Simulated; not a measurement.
# BeF: one candidate of a structure search, part 2 of 4

The task: take a trial cell of BeF to zero force and stress.

DFT PBE+D3(BJ), scalar-relativistic, plane waves, PAW.

## Step 4: Coarse relaxation

input.yaml reads:

```yaml
crystal:
  lattice:
    - [1.37427132, 0.79343592, 4.71404477]
    - [-1.37427132, 0.79343592, 4.71404477]
    - [0.0, -1.58687184, 4.71404477]
  atoms:
    - { symbol: Be, position: [0.3719375, 0.3719375, 0.3719375] }
    - { symbol: Be, position: [0.6280625, 0.6280625, 0.6280625] }
    - { symbol: F, position: [0.74737946, 0.74737946, 0.74737946] }
    - { symbol: F, position: [0.25262054, 0.25262054, 0.25262054] }
basis:
  ecutwfc: 420
kpoints:
  mp_grid: { grid: [6, 6, 6] }
hamiltonian:
  xc: pbe
  dispersion: d3bj
scf:
  occupations: { method: gaussian, width: 0.1 }
  lower_state_search: "off"
output:
  forces: true
  stress: true
  eigenvalues: true
relax:
  adjacent_minimum: "off"
  f_tol: 0.04
  max_steps: 70
  cell: { stress_tol: 0.4 }
```

Launch:

```bash
> dft run input.yaml --threads 1 --pin off --max-ram 2048MiB --backend cpu --events-out ev --progress --plain --runs-dir out
```

Output:

```text
Warning: RAYON_NUM_THREADS=1 ignored (pool sized by the plan → 1); use --threads N
basis.fft_grid_basis auto: the FFT boxes are laid along the combinations [[1, 0, -1], [0, 1, -1], [0, 0, 1]] of the cell's own vectors, 2.749, 2.749 and 4.974 Å long. The dense box has 20×20×36 points. Along the cell's own vectors, as sized, it would have 36×36×36, 3.24 times as many. Of the 12 symmetry operations that the crystal satisfies within crystal.symmetry.tolerance (time reversal apart; of a slab, those that keep its plane) the dense box along the cell's own vectors carries 12, and the one as laid loses 8 of those. basis.fft_grid_basis: typed keeps the cell's own vectors: state it where this run's energies or levels are differenced outside the engine with another run's, or held beside a run that keeps those vectors.
Engine: dft, aarch64-unknown-linux-gnu
Pseudopotentials: kind: paw
Pseudopotential: Be, paw, valence charge 2, recommended cutoff 420 eV (normal), Be.paw
Pseudopotential: F, paw, valence charge 7, recommended cutoff 420 eV (normal), F.paw
Functional definition: PBE
  parameter kappa = 0.804
  parameter beta = 0.06672455060314922
  exchange = pbe_x(kappa = kappa, mu = beta*pi^2/3)
  correlation = pbe_c(beta = beta)
Crystal: 4 atoms, lattice volume = 30.841 Å³
Basis set: ecut = 420 eV, 603 PW (Γ), FFT grids on a1−a3, a2−a3, a3, exchange–correlation on 40×40×72 points (8 copies of the dense FFT grid, shifted against one another)
Bands: 13, of which v1, the nominal top of the filled ones, is band 9 counted from 1 (8 counted from 0)
Symmetry: 12 space group operations
Space group: R-3m (ITA 166), of the structure as read, at distance tolerance 3.1e-5 Å
k-points: 32 of 216
Non-local potential: Be, projectors of the file, l = 0: 2, l = 1: 2, l = 2: 1
Non-local potential: F, projectors of the file, l = 0: 2, l = 1: 2, l = 2: 1
PAW form: soft (Blöchl's): semilocal exchange-correlation on the pseudo side does not see the compensation charge
PAW one-centre angular grid: Be, 110 points (default); XC on 64 Gauss nodes
PAW one-centre angular grid: F, 110 points (default); XC on 64 Gauss nodes
Initial density: superposition of atomic densities (neutral atoms: chi_scale 0, normalization atom), corrected by the library's trained network
Initial wavefunctions: pseudopotential atomic-orbital guess
Functional: x = pbe(κ = 0.804, μ = 0.2195149727645171), c = pbe(β = 0.06672455060314922)
SCF iter   1: F=—  HF=-1798.914414 eV  |F-HF|=—  |Δ(HF+E_count)|=         —  Δρ=7.94e-3  dr2=2.46e-2  ethr=1.77e-3  ⟨swp⟩=5.5  Hψ=2583  notcnv=0
preconditioner: auto → none  [insulator: Δε(μ)=0.558 eV  Ē_g=14.891 eV  σ=0.100 eV  W_gap=0.92  n_scr=2 (ndim 8)  ℏωp=25.0 eV  f_vac=0.026  D(μ)=0.24/eV (n_scr^D=0)  ε∞_Penn≈3.8]
SCF iter   2: F=—  HF=-1798.913467 eV  |F-HF|=—  |Δ(HF+E_count)|=   9.47e-4  Δρ=4.74e-3  dr2=3.38e-3  ethr=1.37e-4  ⟨swp⟩=2.5  Hψ=970  notcnv=0
SCF iter   3: F=—  HF=-1798.914217 eV  |F-HF|=—  |Δ(HF+E_count)|=   7.50e-4  Δρ=2.01e-3  dr2=6.12e-4  ethr=1.88e-5  ⟨swp⟩=2.2  Hψ=606  notcnv=0
SCF iter   4: F=—  HF=-1798.914720 eV  |F-HF|=—  |Δ(HF+E_count)|=   5.03e-4  Δρ=9.16e-4  dr2=1.32e-4  ethr=3.40e-6  ⟨swp⟩=2.0  Hψ=637  notcnv=0
SCF iter   5: F=—  HF=-1798.914749 eV  |F-HF|=—  |Δ(HF+E_count)|=   2.94e-5  Δρ=1.10e-4  dr2=1.72e-6  ethr=7.36e-7  ⟨swp⟩=2.0  Hψ=637  notcnv=0
SCF iter   6: F=—  HF=-1798.914722 eV  |F-HF|=—  |Δ(HF+E_count)|=   2.74e-5  Δρ=1.94e-5  dr2=5.75e-8  ethr=5.56e-10  ⟨swp⟩=4.6  Hψ=2294  notcnv=0
SCF iter   7: F=-1798.914722 eV  HF=-1798.914722 eV  |F-HF|=2.65e-10  |Δ(HF+E_count)|=   8.37e-8  Δρ=1.36e-6  dr2=7.86e-10  ethr=3.19e-10  ⟨swp⟩=2.4  Hψ=1491  notcnv=0
SCF 1 converged in 7 iterations: F = -1798.914722 eV  dr2 = 7.86e-10
relax step   1: F+E_penalty+E_count = -1798.91472167 eV  Δ(F+E_penalty+E_count) = +0.000e0 eV  max|allowed force component| = 6.030e0 eV/Å  Δτ_max = 0.0000 Å  P = +51.422 GPa  Ω = 30.841 Å³  (7 SCF iters, dr2 threshold 1.00e-7 eV, accepted)
Crystal: 4 atoms, lattice volume = 33.081 Å³
Basis set: ecut = 420 eV, 647 PW (Γ), FFT grids on a1−a3, a2−a3, a3, exchange–correlation on 40×40×72 points (8 copies of the dense FFT grid, shifted against one another)
Initial density: handed on by an earlier stage of this run
Initial wavefunctions: those handed on with the density
iter 1 solved again at ethr=3.52e-4 eV; its pass at ethr=3.10e-3 eV (dr2=6.33e-2 eV) is discarded
SCF iter   1: F=—  HF=-1800.431466 eV  |F-HF|=—  |Δ(HF+E_count)|=         —  Δρ=1.33e-2  dr2=6.37e-2  ethr=3.52e-4  ⟨swp⟩=1.0  Hψ=2964  notcnv=0
preconditioner: auto → none  [insulator: Δε(μ)=0.795 eV  Ē_g=13.889 eV  σ=0.100 eV  W_gap=1.00  n_scr=2 (ndim 8)  ℏωp=24.2 eV  f_vac=0.025  D(μ)=0.00/eV (n_scr^D=0)  ε∞_Penn≈4.0]
SCF iter   2: F=—  HF=-1800.410993 eV  |F-HF|=—  |Δ(HF+E_count)|=   2.05e-2  Δρ=7.36e-3  dr2=7.08e-3  ethr=3.52e-4  ⟨swp⟩=2.0  Hψ=741  notcnv=0
SCF iter   3: F=—  HF=-1800.410311 eV  |F-HF|=—  |Δ(HF+E_count)|=   6.82e-4  Δρ=2.94e-3  dr2=1.49e-3  ethr=3.93e-5  ⟨swp⟩=2.8  Hψ=851  notcnv=0
SCF iter   4: F=—  HF=-1800.410199 eV  |F-HF|=—  |Δ(HF+E_count)|=   1.12e-4  Δρ=1.16e-3  dr2=1.57e-4  ethr=8.30e-6  ⟨swp⟩=2.3  Hψ=642  notcnv=0
SCF iter   5: F=—  HF=-1800.410186 eV  |F-HF|=—  |Δ(HF+E_count)|=   1.24e-5  Δρ=1.39e-4  dr2=1.83e-6  ethr=8.70e-7  ⟨swp⟩=3.0  Hψ=747  notcnv=0
SCF iter   6: F=-1800.410188 eV  HF=-1800.410188 eV  |F-HF|=8.17e-9  |Δ(HF+E_count)|=   1.50e-6  Δρ=1.02e-5  dr2=1.67e-8  ethr=2.22e-9  ⟨swp⟩=6.8  Hψ=1998  notcnv=0
SCF 2 converged in 6 iterations: F = -1800.410188 eV  dr2 = 1.67e-8
relax step   2: F+E_penalty+E_count = -1800.41018795 eV  Δ(F+E_penalty+E_count) = -1.495e0 eV  max|allowed force component| = 4.410e0 eV/Å  Δτ_max = 0.0659 Å  P = +28.577 GPa  Ω = 33.081 Å³  energy of the carried Pulay correction = -9.388e-3 eV  (6 SCF iters, dr2 threshold 4.00e-7 eV, accepted)
Crystal: 4 atoms, lattice volume = 34.152 Å³
Basis set: ecut = 420 eV, 671 PW (Γ), FFT grids on a1−a3, a2−a3, a3, exchange–correlation on 40×40×72 points (8 copies of the dense FFT grid, shifted against one another)
iter 1 solved again at ethr=7.23e-4 eV; its pass at ethr=3.10e-3 eV (dr2=1.30e-1 eV) is discarded
SCF iter   1: F=—  HF=-1802.256823 eV  |F-HF|=—  |Δ(HF+E_count)|=         —  Δρ=2.23e-2  dr2=1.30e-1  ethr=7.23e-4  ⟨swp⟩=1.0  Hψ=3078  notcnv=0
preconditioner: auto → none  [insulator: Δε(μ)=0.488 eV  Ē_g=13.069 eV  σ=0.100 eV  W_gap=1.00  n_scr=4 (ndim 8)  ℏωp=23.8 eV  f_vac=0.010  D(μ)=0.00/eV (n_scr^D=0)  ε∞_Penn≈4.3]
SCF iter   2: F=—  HF=-1802.225563 eV  |F-HF|=—  |Δ(HF+E_count)|=   3.13e-2  Δρ=1.51e-2  dr2=3.48e-2  ethr=7.22e-4  ⟨swp⟩=2.1  Hψ=763  notcnv=0
SCF iter   3: F=—  HF=-1802.218601 eV  |F-HF|=—  |Δ(HF+E_count)|=   6.96e-3  Δρ=6.04e-3  dr2=4.57e-3  ethr=1.94e-4  ⟨swp⟩=3.0  Hψ=1027  notcnv=0
SCF iter   4: F=—  HF=-1802.218149 eV  |F-HF|=—  |Δ(HF+E_count)|=   4.52e-4  Δρ=2.03e-3  dr2=4.09e-4  ethr=2.54e-5  ⟨swp⟩=2.3  Hψ=620  notcnv=0
SCF iter   5: F=—  HF=-1802.218146 eV  |F-HF|=—  |Δ(HF+E_count)|=   3.17e-6  Δρ=3.27e-4  dr2=8.30e-6  ethr=2.27e-6  ⟨swp⟩=2.5  Hψ=634  notcnv=0
SCF iter   6: F=—  HF=-1802.218108 eV  |F-HF|=—  |Δ(HF+E_count)|=   3.77e-5  Δρ=2.37e-5  dr2=9.12e-8  ethr=2.22e-9  ⟨swp⟩=4.1  Hψ=2265  notcnv=0
SCF iter   7: F=-1802.218108 eV  HF=-1802.218108 eV  |F-HF|=7.21e-11  |Δ(HF+E_count)|=   2.80e-8  Δρ=1.57e-6  dr2=5.51e-10  ethr=5.07e-10  ⟨swp⟩=2.1  Hψ=1392  notcnv=0
SCF 3 converged in 7 iterations: F = -1802.218108 eV  dr2 = 5.51e-10
relax step   3: F+E_penalty+E_count = -1802.21810792 eV  Δ(F+E_penalty+E_count) = -1.808e0 eV  max|allowed force component| = 3.201e0 eV/Å  Δτ_max = 0.1512 Å  P = +6.391 GPa  Ω = 34.152 Å³  energy of the carried Pulay correction = -1.365e-2 eV  (7 SCF iters, dr2 threshold 4.00e-7 eV, accepted)
[... from here on, the SCF cycles and remarks between the steps are left out ...]
relax step   4: F+E_penalty+E_count = -1803.52927428 eV  Δ(F+E_penalty+E_count) = -1.311e0 eV  max|allowed force component| = 2.185e0 eV/Å  Δτ_max = 0.1030 Å  P = -3.917 GPa  Ω = 34.159 Å³  energy of the carried Pulay correction = -1.367e-2 eV  (6 SCF iters, dr2 threshold 4.00e-7 eV, accepted)
relax step   5: F+E_penalty+E_count = -1804.13603323 eV  Δ(F+E_penalty+E_count) = -6.068e-1 eV  max|allowed force component| = 1.763e-1 eV/Å  Δτ_max = 0.1065 Å  P = -6.317 GPa  Ω = 33.230 Å³  energy of the carried Pulay correction = -9.988e-3 eV  (6 SCF iters, dr2 threshold 4.00e-7 eV, accepted)
relax step   6: F+E_penalty+E_count = -1804.19362346 eV  Δ(F+E_penalty+E_count) = -5.759e-2 eV  max|allowed force component| = 2.733e-1 eV/Å  Δτ_max = 0.0176 Å  P = -7.272 GPa  Ω = 32.797 Å³  energy of the carried Pulay correction = -8.234e-3 eV  (6 SCF iters, dr2 threshold 4.00e-7 eV, accepted)
relax step   7: F+E_penalty+E_count = -1804.22190956 eV  Δ(F+E_penalty+E_count) = -2.829e-2 eV  max|allowed force component| = 1.588e-1 eV/Å  Δτ_max = 0.0019 Å  P = -3.077 GPa  Ω = 32.023 Å³  energy of the carried Pulay correction = -5.036e-3 eV  (6 SCF iters, dr2 threshold 4.00e-7 eV, accepted)
relax step   8: F+E_penalty+E_count = -1804.23168210 eV  Δ(F+E_penalty+E_count) = -9.773e-3 eV  max|allowed force component| = 1.689e-2 eV/Å  Δτ_max = 0.0104 Å  P = +0.070 GPa  Ω = 31.522 Å³  energy of the carried Pulay correction = -2.925e-3 eV  (6 SCF iters, dr2 threshold 4.00e-7 eV, accepted)
relax step   9: F+E_penalty+E_count = -1804.43794461 eV  Δ(F+E_penalty+E_count) = -2.063e-1 eV  max|allowed force component| = 4.814e-2 eV/Å  Δτ_max = 0.0000 Å  P = +6.957 GPa  Ω = 31.522 Å³  stress off target by 1.80e1 GPa  SCF on the basis re-selected at this cell (its energy is not comparable with the rows above)  (6 SCF iters)
relax step  10: F+E_penalty+E_count = -1804.52656623 eV  Δ(F+E_penalty+E_count) = -8.862e-2 eV  max|allowed force component| = 1.044e-1 eV/Å  Δτ_max = 0.0234 Å  P = +3.971 GPa  Ω = 32.456 Å³  energy of the carried Pulay correction = -5.393e-3 eV  (6 SCF iters, dr2 threshold 4.00e-7 eV, accepted)
relax step  11: F+E_penalty+E_count = -1804.56087919 eV  Δ(F+E_penalty+E_count) = -3.431e-2 eV  max|allowed force component| = 6.347e-2 eV/Å  Δτ_max = 0.0374 Å  P = +0.532 GPa  Ω = 33.897 Å³  energy of the carried Pulay correction = -1.651e-2 eV  (6 SCF iters, dr2 threshold 4.00e-7 eV, accepted)
relax step  12: F+E_penalty+E_count = -1804.56109929 eV  Δ(F+E_penalty+E_count) = -2.201e-4 eV  max|allowed force component| = 1.325e-2 eV/Å  Δτ_max = 0.0181 Å  P = +0.096 GPa  Ω = 34.317 Å³  energy of the carried Pulay correction = -2.058e-2 eV  (6 SCF iters, dr2 threshold 4.00e-7 eV, accepted)
relax step  13: F+E_penalty+E_count = -1804.56054214 eV  Δ(F+E_penalty+E_count) = +5.571e-4 eV  max|allowed force component| = 2.646e-2 eV/Å  Δτ_max = 0.0028 Å  P = -0.050 GPa  Ω = 34.385 Å³  energy of the carried Pulay correction = -2.128e-2 eV  (5 SCF iters, dr2 threshold 4.00e-7 eV, accepted)
relax step  14: F+E_penalty+E_count = -1804.59979952 eV  Δ(F+E_penalty+E_count) = -3.926e-2 eV  max|allowed force component| = 2.513e-2 eV/Å  Δτ_max = 0.0000 Å  P = +0.877 GPa  Ω = 34.385 Å³  stress off target by 2.45e0 GPa  SCF on the basis re-selected at this cell (its energy is not comparable with the rows above)  (6 SCF iters)
relax step  15: F+E_penalty+E_count = -1804.60362239 eV  Δ(F+E_penalty+E_count) = -3.823e-3 eV  max|allowed force component| = 1.854e-2 eV/Å  Δτ_max = 0.0190 Å  P = +0.318 GPa  Ω = 34.950 Å³  energy of the carried Pulay correction = -2.694e-3 eV  (6 SCF iters, dr2 threshold 4.00e-7 eV, accepted)
relax step  16: F+E_penalty+E_count = -1804.60286597 eV  Δ(F+E_penalty+E_count) = +7.564e-4 eV  max|allowed force component| = 2.444e-2 eV/Å  Δτ_max = 0.0157 Å  P = +0.103 GPa  Ω = 35.373 Å³  energy of the carried Pulay correction = -4.968e-3 eV  (5 SCF iters, dr2 threshold 4.00e-7 eV, accepted)
relax step  17: F+E_penalty+E_count = -1804.60905108 eV  Δ(F+E_penalty+E_count) = -6.185e-3 eV  max|allowed force component| = 2.318e-2 eV/Å  Δτ_max = 0.0000 Å  P = +0.242 GPa  Ω = 35.373 Å³  stress off target by 7.99e-1 GPa  SCF on the basis re-selected at this cell (its energy is not comparable with the rows above)  (5 SCF iters)
relax step  18: F+E_penalty+E_count = -1804.60863488 eV  Δ(F+E_penalty+E_count) = +4.162e-4 eV  max|allowed force component| = 6.930e-3 eV/Å  Δτ_max = 0.0077 Å  P = +0.060 GPa  Ω = 35.605 Å³  energy of the carried Pulay correction = -1.058e-3 eV  (5 SCF iters, dr2 threshold 4.00e-7 eV, accepted)
iter 1 solved again at ethr=6.74e-8 eV; its pass at ethr=3.10e-3 eV (dr2=1.21e-5 eV) is discarded
SCF iter   1: F=—  HF=-1804.609780 eV  |F-HF|=—  |Δ(HF+E_count)|=         —  Δρ=9.17e-5  dr2=4.17e-7  ethr=6.74e-8  ⟨swp⟩=3.2  Hψ=3712  notcnv=0
preconditioner: auto → LDOS  [metal: Δε(μ)=0.018 eV  Ē_g=14.114 eV  σ=0.100 eV  W_gap=0.10  n_scr=4 (ndim 8)  ℏωp=23.3 eV  f_vac=0.067  D(μ)=0.81/eV (n_scr^D=4)  β→1.0]
SCF iter   2: F=—  HF=-1804.609821 eV  |F-HF|=—  |Δ(HF+E_count)|=   4.07e-5  Δρ=2.09e-5  dr2=6.74e-8  ethr=2.32e-9  ⟨swp⟩=2.0  Hψ=706  notcnv=0
SCF iter   3: F=—  HF=-1804.609821 eV  |F-HF|=—  |Δ(HF+E_count)|=   1.27e-8  Δρ=1.25e-5  dr2=2.80e-8  ethr=3.74e-10  ⟨swp⟩=2.0  Hψ=705  notcnv=0
SCF iter   4: F=—  HF=-1804.609821 eV  |F-HF|=—  |Δ(HF+E_count)|=   8.43e-9  Δρ=4.20e-6  dr2=3.21e-9  ethr=1.56e-10  ⟨swp⟩=2.5  Hψ=685  notcnv=0
SCF iter   5: F=-1804.609821 eV  HF=-1804.609821 eV  |F-HF|=1.24e-10  |Δ(HF+E_count)|=   1.12e-9  Δρ=9.04e-7  dr2=1.41e-10  ethr=1.42e-11  ⟨swp⟩=4.4  Hψ=1491  notcnv=0
SCF 19 converged in 5 iterations: F = -1804.609821 eV  dr2 = 1.41e-10
relax step  19: F+E_penalty+E_count = -1804.60982113 eV  Δ(F+E_penalty+E_count) = -1.186e-3 eV  max|allowed force component| = 6.730e-3 eV/Å  Δτ_max = 0.0000 Å  P = +0.085 GPa  Ω = 35.605 Å³  stress off target by 2.04e-1 GPa  SCF on the basis re-selected at this cell (its energy is not comparable with the rows above)  (5 SCF iters)
basis re-selected at this cell: Δ(F+E_penalty+E_count) = -1.186e-3 eV, ΔP = +0.024 GPa vs the last step (what re-selecting the basis moved, of the pressure what is left beyond the Pulay correction that the steps carried, after the strain that the cell walked since its last selection, with what the two solves' SCF thresholds leave and, on support functions, any second-order correction that the steps lacked; it is no measure of the basis error at this ecutwfc). This SCF's stress stands 2.04e-1 GPa from its target on what of the cell is left free (relax.cell.stress_tol is 4.00e-1 GPa) and its largest allowed force component is 6.73e-3 eV/Å (relax.f_tol is 4.00e-2 eV/Å): within both
SCF converged after 5 iterations
Free energy (F): -1804.609821 eV
Harris-Foulkes:  -1804.609821 eV  (|F-HF|=1.24e-10)
Internal energy: -1804.605795 eV  (E = F + TS)
E sigma→0 (E₀):  -1804.607808 eV
Entropy (-TS):   -0.004026 eV (-1.006 meV/atom)
Fermi energy:    7.418026 eV
--- Per-component energies (eV) ---
  E_band       = -88.236627
  E_kinetic    = 454.470745
  E_local      = -1297.934660  (includes V_loc(G=0)·N_el)
  E_nonlocal   = 155.261096
  E_hartree    = 490.260805
  E_xc         = -198.363220
  E_vxc        = -245.304361  (∫ρ·V_xc dr)
  E_paw        = -520.306646  (= ΣΔE_a)
  E_vpaw       = -135.254766  (= ΣTr[D̂ρ^β])
  E_aug_tail   = 0.004185  (compensation charges beyond the density's cutoff)
  E_ewald      = -887.410956
  E_disp       = -0.587144  (pairwise vdW)
  E_smearing   = -0.004026  (= −TS)
  E_closure    = -0.000000  (closes the sum)
  Σ components = -1804.609821   (vs F -1804.609821, Δ=0.00e0)
--- Forces (eV/Å), atoms counted from 1 ---
  atom   1  Be    -0.00000000    -0.00000000    -0.00673028
  atom   2  Be     0.00000000     0.00000000     0.00673028
  atom   3  F      0.00000000     0.00000000     0.00121063
  atom   4  F     -0.00000000    -0.00000000    -0.00121063
  max |Σ_I F_I| component: 4.34e-19 eV/Å
--- Stress (GPa, compression-positive) ---
        0.025309      -0.000000       0.000000
       -0.000000       0.025309       0.000000
        0.000000       0.000000       0.203830
  P = ⅓ Tr σ = 0.0848 GPa (0.848 kbar)
--- Band table (eV; the first three rows and the last of 32) ---
  k-point 0: bands = ["-20.5943", "-20.4795", "-3.4465", "-1.3784", "0.4356", "0.4356", "0.4657", "0.4657", "1.7534", "10.9035", "11.4879", "16.5228", "17.0816"]
  k-point 1: bands = ["-20.3523", "-20.2508", "-3.0309", "-1.3031", "-0.7592", "-0.6719", "0.1884", "0.2202", "2.3678", "11.4573", "12.6514", "16.0914", "17.0277"]
  k-point 2: bands = ["-19.8196", "-19.7559", "-2.8546", "-2.7992", "-1.8900", "-0.9751", "-0.2723", "-0.2465", "3.9965", "10.8398", "12.4825", "14.9590", "16.5828"]
  k-point 31: bands = ["-20.5751", "-20.4995", "-3.0200", "-2.1564", "0.4468", "0.4468", "0.4551", "0.4551", "2.2953", "9.7598", "12.9441", "15.0772", "18.3766"]
--- Relaxed structure (15 steps of the walk, 15 accepted, 4 SCFs on fresh bases) ---
  F+E_penalty+E_count = -1804.60982113 eV   max|allowed force component| = 6.730e-3 eV/Å   (the final SCF, on the basis selected at the relaxed cell)
  cell:  # Å, volume = 35.6055 Å³
    - [1.259328781783328, 0.7270738111608481, 6.481085688168207]
    - [-1.259328781783328, 0.7270738111608481, 6.481085688168207]
    - [-1.483370743553129e-34, -1.4541476223216963, 6.481085688168207]
  atoms:
    - { symbol: Be, position: [0.3828819836230811, 0.3828819836230811, 0.3828819836230811] }
    - { symbol: Be, position: [0.6171180163769195, 0.6171180163769195, 0.6171180163769195] }
    - { symbol: F, position: [0.7636821630021092, 0.7636821630021092, 0.7636821630021092] }
    - { symbol: F, position: [0.2363178369978907, 0.2363178369978907, 0.2363178369978907] }
```

It took 25 s on 1 thread of Arm Neoverse V1, shared host; peak memory 0.28 GiB.

The steps of the relaxation:

| step | E - E(step 1) (eV/cell) | largest force component (eV/Å) | pressure (GPa) | volume (Å³) |
| --- | --- | --- | --- | --- |
| 1 | 0.0000 | 6.0300 | 51.42 | 30.84 |
| 2 | -1.4955 | 4.4104 | 28.58 | 33.08 |
| 3 | -3.3034 | 3.2008 | 6.39 | 34.15 |
| 4 | -4.6146 | 2.1850 | -3.92 | 34.16 |
| 5 | -5.2213 | 0.1763 | -6.32 | 33.23 |
| 6 | -5.2789 | 0.2733 | -7.27 | 32.80 |
| 7 | -5.3072 | 0.1588 | -3.08 | 32.02 |
| 8 | -5.3170 | 0.0169 | 0.07 | 31.52 |
| 9 | -5.5232 | 0.0481 | 6.96 | 31.52 |
| 10 | -5.6118 | 0.1044 | 3.97 | 32.46 |
| 11 | -5.6462 | 0.0635 | 0.53 | 33.90 |
| 12 | -5.6464 | 0.0133 | 0.10 | 34.32 |
| 13 | -5.6458 | 0.0265 | -0.05 | 34.38 |
| 14 | -5.6851 | 0.0251 | 0.88 | 34.38 |
| 15 | -5.6889 | 0.0185 | 0.32 | 34.95 |
| 16 | -5.6881 | 0.0244 | 0.10 | 35.37 |
| 17 | -5.6943 | 0.0232 | 0.24 | 35.37 |
| 18 | -5.6939 | 0.0069 | 0.06 | 35.61 |
| 19 | -5.6951 | 0.0067 | 0.08 | 35.61 |

Step 1 is the start. Steps 9, 14, 17, 19 each repeat the geometry before them on a plane-wave basis chosen anew, so the energy can jump there without any move.

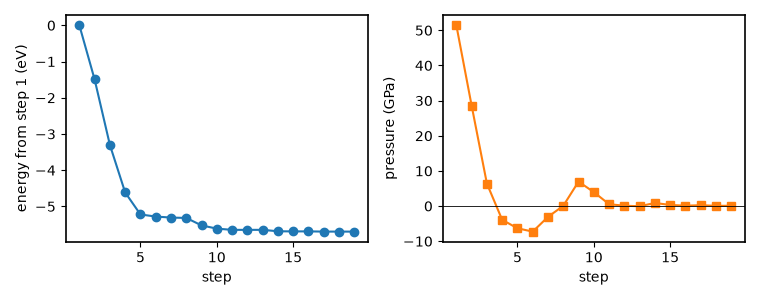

Energy and pressure along the relaxation.

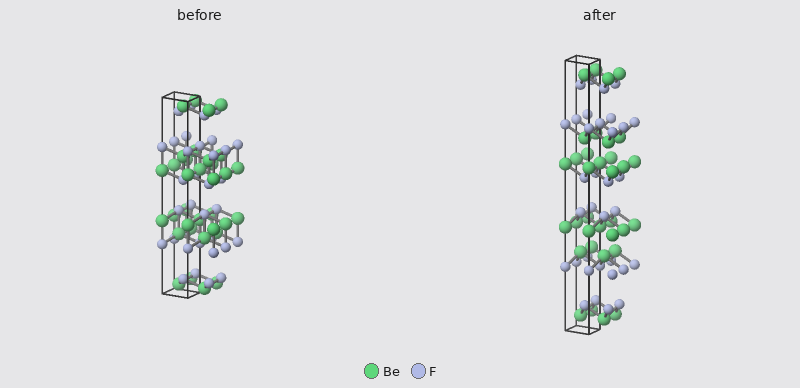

Before and after, at one scale.

Lengths and angles in the start's conventional setting:

|  | before | after | change |
| --- | --- | --- | --- |
| a (Å) | 2.749 | 2.519 | -8.4 % |
| b (Å) | 2.749 | 2.519 | -8.4 % |
| c (Å) | 14.142 | 19.443 | +37.5 % |
| volume (Å³/atom) | 7.71 | 8.90 | +15.4 % |
| shortest distance (Å) | 1.687 | 1.722 | +2.1 % |
| space group (0.01 Å) | R-3m | R-3m | same |

Forces and stress were held to the start's 12 operations: a distortion of lower symmetry was not tested.

(Continued in part 3 of 4.)
